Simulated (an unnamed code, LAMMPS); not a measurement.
# K+ triflate in vinylene carbonate and dimethyl carbonate and a fluorinated ether (TTE) at 340 K (149 atoms): cheaper and dearer calculations compared, part 5 of 5

Aim: see how far forces, energy, pressure and gap of K+ triflate in vinylene carbonate and dimethyl carbonate and a fluorinated ether (TTE) at 340 K (149 atoms) move when the settings change, and what each change costs. A setting counts as converged where the r.m.s. difference of forces stays under 1 % of the r.m.s. force.

unnamed code; Kohn-Sham DFT, PBE+D4, PAW (set soft_2), plane waves.

The cell: 35 F, 42 C, 28 O, 42 H, 1 S and 1 K. The network of contacts between molecules at the start is that of the classical potential that made the cell. The density was typed from a rule of thumb and may lie off the real one at this temperature. The Brillouin zone is sampled at Γ only, in a cell whose shortest periodic width is 13 Å.

So far, spacing of highest filled and lowest empty level: step 13 (what the reference run shows) 4.16.

## 14. Structure statistics (continued)

How many atoms have how many bonded neighbours:

```csv
element,mean,1,2,3,4,6
C,3.64,0,0,15,27,0
F,1.06,33,2,0,0,0
H,1,42,0,0,0,0
K,6,0,0,0,0,1
O,1.79,6,22,0,0,0
S,4,0,0,0,1,0
```

Bond angles, per cent of each kind in bins of 5°:

```csv
angle (°),C-C-F,H-C-O,C-C-H,H-C-H,O-C-O
95–100,0.0,2.9,0.0,9.1,0.0
100–105,2.5,5.9,12.5,9.1,0.0
105–110,37.5,35.3,16.7,36.4,14.3
110–115,52.5,41.2,25.0,36.4,14.3
115–120,7.5,14.7,12.5,4.5,9.5
120–125,0.0,0.0,0.0,4.5,23.8
125–130,0.0,0.0,8.3,0.0,38.1
130–135,0.0,0.0,12.5,0.0,0.0
135–140,0.0,0.0,8.3,0.0,0.0
140–145,0.0,0.0,4.2,0.0,0.0
```

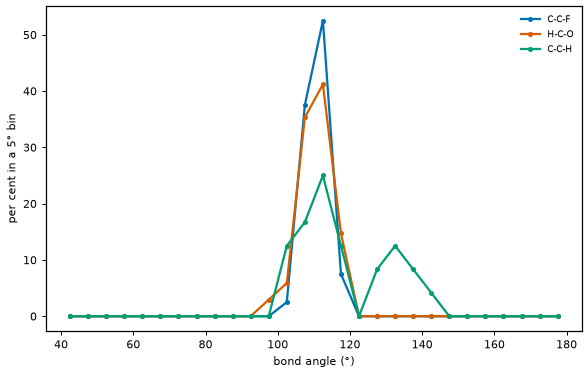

Distributions of the most common bond angles.

Bond angles (no mean is given where the spread exceeds 20°):

```csv
angle,count,mean (°),spread (°)
C-C-F,40,111,2.8
H-C-O,34,111,4.6
C-C-H,24,118,12.1
H-C-H,22,109,5.6
O-C-O,21,120,6.6
```

Bond length by coordination (bonds to H left out):

```csv
element,coordination,atoms,mean bond length (Å)
C,3,15,1.33
C,4,27,1.44
F,1,33,1.37
F,2,2,2.05
O,1,6,1.27
O,2,22,1.51
```

Rings of the network by King's shortest-path rule, up to 12 atoms, one path for each pair of neighbours; H, halogens, alkali and alkaline-earth atoms are left out, and the last column divides by all other atoms, bonded or not:

```csv
ring size (atoms),rings,per network atom
5,4,0.056
```

With the cutoffs above, 64 % of C atoms have 4, 94 % of F atoms have 1, all H atoms have 1 and all K atoms have 6 bonded neighbours. The C-C-F angle averages 111° with a spread of 3°. All rings counted have 5 atoms.

The surroundings of C126, which bears the longest force, nearest first, numbered as they follow in the input and with coordinates relative to it.

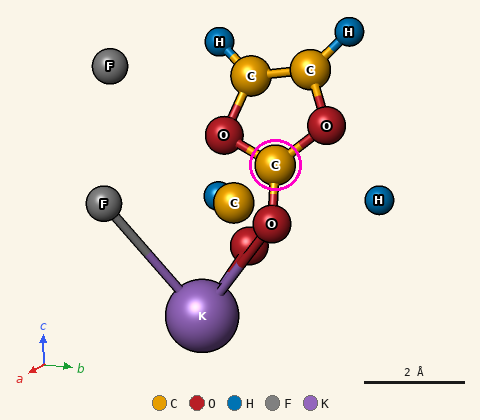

The atoms of the table, within 4.0 Å (arrows a, b, c point along x, y, z); some may hide others; the central atom is ringed.

```csv
atom,x,y,z,distance (Å),bonds,Löwdin charge (e),Fx,Fy,Fz (eV/Å)
C126,0.00,0.00,0.00,0.00,3,0.70,4.02,1.10,-4.10
O125,0.65,0.22,-1.02,1.23,2,-0.45,-0.58,-0.07,0.45
O130,-0.23,-1.25,0.42,1.33,2,-0.16,-0.44,0.53,-0.78
O127,-0.40,0.98,0.83,1.34,2,-0.19,-0.03,-0.80,-1.00
C128,-1.15,0.26,1.70,2.07,3,0.03,-1.47,1.62,2.67
C129,-1.07,-1.03,1.45,2.08,3,0.04,-1.03,-0.42,2.07
H131,-1.54,0.97,2.46,3.06,1,0.25,-0.22,-1.21,-0.17
H132,-1.40,-1.90,1.98,3.08,1,0.24,-0.40,-0.32,0.33
H139,3.08,0.29,0.26,3.10,1,0.25,-0.55,-0.98,-0.64
F68,1.44,-3.14,-0.75,3.54,1,-0.26,-0.22,-0.58,-0.27
K149,0.32,-1.59,-3.25,3.63,6,0.83,-0.21,0.01,0.30
H95,-3.32,0.61,-1.62,3.74,1,0.20,0.48,0.40,0.30
O88,-2.19,-1.77,-2.52,3.78,2,-0.46,-1.16,0.49,1.03
F64,0.57,-3.36,1.86,3.88,1,-0.26,0.56,0.45,0.36
C136,3.83,1.01,0.41,3.98,3,0.02,-1.58,-0.64,0.36
```

The column of bonds counts only the pairs C-C within 1.82 Å, C-H within 1.34 Å, C-F within 1.62 Å, C-O within 1.73 Å, C-S within 2.21 Å, F-K within 3.04 Å, O-K within 3.15 Å, O-S within 1.88 Å; other neighbours, such as metal atoms beside each other in a compound, aren't counted, and periodic images can show an atom twice.

## 15. What came out

| Item | Value |
| --- | --- |
| free energy per atom | -387.8598 eV/atom |
| pressure | 1.315 GPa |
| r.m.s. force component | 1.089 eV/Å |
| gap (highest filled to lowest empty level) | 4.162 eV |
| wall time of the 9 DFT runs | 6.9 min |

No finished run tests a higher cutoff or a denser k-mesh on its own, so convergence there is open. Of the numerical variants, support functions low (0.49 %) and support functions medium (0.50 %) stay within 1 % of the reference. Among the changes of functional, dispersion, potentials or spin set against this reference, functional r2SCAN+D4 (500 eV) moves the forces most, by 229 meV/Å r.m.s. (21 %). At 149 atoms the fastest of the runs at a preset level, support functions low, takes roughly 4.4 times the time of plane waves (whose run also made extra analyses, so the like-for-like ratio is larger), in 15 SCF cycles against 11. Differences between support functions and plane waves include what basis error the plane-wave run still has.

The highest filled and lowest empty levels differ by 4.16 eV (at Γ alone); a semilocal functional tends to put such gaps too low. In a disordered cell it changes from sample to sample and from frame to frame. With the cutoffs above, 64 % of C atoms have 4, 94 % of F atoms have 1, all H atoms have 1 and all K atoms have 6 bonded neighbours.

**Limits.** In the spin-polarised runs the search for a state of lower energy was switched off. The force components of 1.1 eV/Å r.m.s. hold both thermal displacement and the mismatch between the potential that made the cell and DFT, above all in bond lengths inside molecules. The pressure of a single frame lacks the kinetic term. Charged cells carry a uniform neutralising background, with no correction for images.

Wall times in the study that this comes from, which may hold more runs than are used here (KH42C42SO28F35, 149 atoms), on shared hosts:

| program | run | level | charge | k-mesh | cutoff | hardware | runs | wall time |
| --- | --- | --- | --- | --- | --- | --- | --- | --- |
| unnamed code | SCF and DOS | PBE+D4 | 0 | 1×1×1 | 420 eV | 8 threads of Intel Xeon Platinum 8488C (Sapphire Rapids) | 1 | 19 s |
| unnamed code | SCF and DOS | PBE+D4, low-accuracy support functions | 0 | 1×1×1 | 420 eV | 8 threads of Intel Xeon Platinum 8488C (Sapphire Rapids) | 1 | 84 s |
| unnamed code | SCF and DOS | PBE+D4, medium-accuracy support functions | 0 | 1×1×1 | 631 eV | 8 threads of Intel Xeon Platinum 8488C (Sapphire Rapids) | 1 | 93 s |
| unnamed code | SCF and DOS | BLYP+D4 | 0 | 1×1×1 | 420 eV | 8 threads of Intel Xeon Platinum 8488C (Sapphire Rapids) | 1 | 17 s |
| unnamed code | SCF and DOS | PBE+D4, spin-polarised | -1 | 1×1×1 | 420 eV | 8 threads of Intel Xeon Platinum 8488C (Sapphire Rapids) | 1 | 39 s |
| unnamed code | SCF and DOS | PBE+D3(BJ) | 0 | 1×1×1 | 420 eV | 8 threads of Intel Xeon Platinum 8488C (Sapphire Rapids) | 1 | 15 s |
| unnamed code | SCF and DOS | r2SCAN+D4 | 0 | 1×1×1 | 500 eV | 8 threads of Intel Xeon Platinum 8488C (Sapphire Rapids) | 2 | 33 to 36 s each |
| unnamed code | SCF and DOS | PBE+D4 | 0 | 1×1×1 | 1050 eV | 8 threads of Intel Xeon Platinum 8488C (Sapphire Rapids) | 1 | 80 s |

[Logs are printed without paths, hosts, clocks, repeated set-up lines and the standing remarks that a program may print on its own settings, such as how far it seeks lower states.]

[Hosts, paths, dates, database ids (printed as entryN), source tags and the programs' standing remarks are cut or masked in the printed files.]
